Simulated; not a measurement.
# Relaxation around Y on the B site in BN

Y on the B site in BN, a crystal with space group F4̄3m: charge state −1, in a supercell of 128 atoms whose total spin moment was set to 1 μB. The atoms were relaxed with r²SCAN.

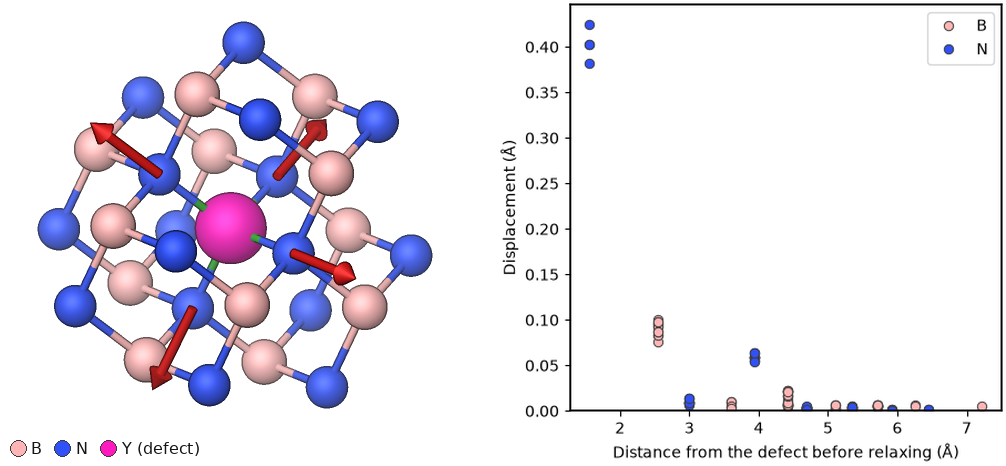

Left: the surroundings of the defect before relaxing, with arrows 4 times as long as the displacements. Right: how far each other atom moves.

The nearest neighbours of the Y atom are four N. Their distance from it grows from 1.56 to 1.97 Å on average. The largest displacement of another atom is 0.43 Å; beyond 5.1 Å, half the shortest distance between a defect and its periodic image, no atom moves by more than 0.01 Å.

Run time: 5.4 min on 8 threads of Arm Neoverse V1, shared host (relaxation of atoms, r2SCAN, spin-polarised, YB63N64, 128 atoms, charge -1, k-mesh 1×1×1, cutoff 500 eV).
